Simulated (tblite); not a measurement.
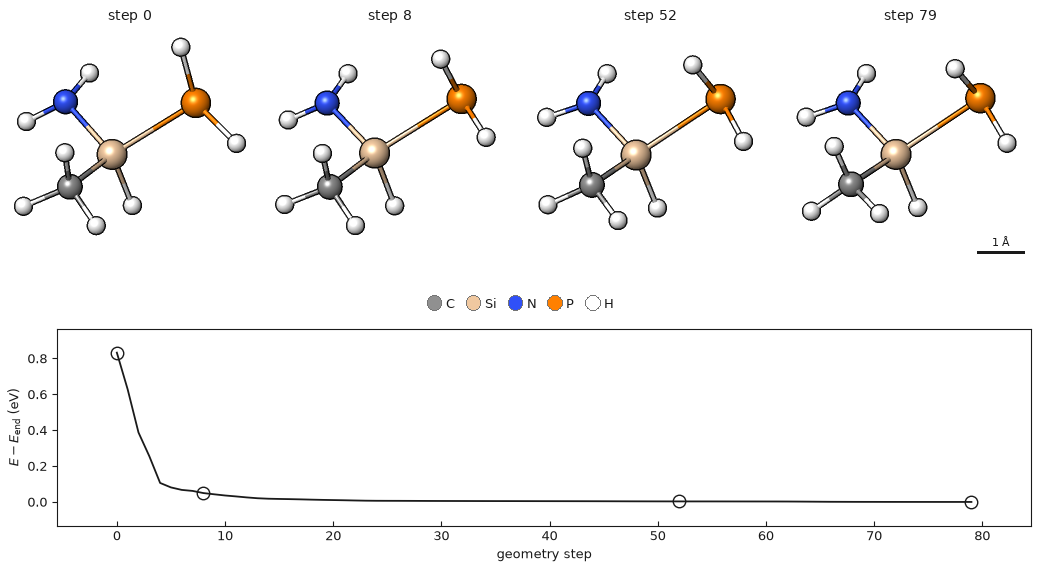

Frames of a relaxation of CH8NPSi, marked on the history of the run. A ball-and-stick model, seen from a free direction.

The calculation used GFN2-xTB geometry optimisation, gas phase (tblite 0.8.0). 

### What happens along the run?

An H atom moves most after the best rigid fit: 0.51 Å. Largest moves by element: H 0.51 Å, P 0.23 Å, Si 0.09 Å, N 0.09 Å, C 0.06 Å. Near-neighbour distances that change, for instance: H–P 1.455 → 1.381 Å, N–Si 1.772 → 1.724 Å, C–H 1.134 → 1.086 Å, H–Si 1.445 → 1.478 Å. Bond angles that change, for instance: H–P–H 112.1° → 92.3°, Si–P–H 112.2° → 95.6°, Si–P–H 109.7° → 94.5°. The energy falls by 0.833 eV in 79 geometry steps. The run took 0.59 s on 1 thread of Arm Neoverse N1 (shared host). From step 0 to 8: H atoms move most (0.26 Å), energy −0.783 eV. From step 8 to 52: an H atom moves most (0.22 Å), energy −0.047 eV. From step 52 to 79: an H atom moves most (0.21 Å), energy −0.003 eV.
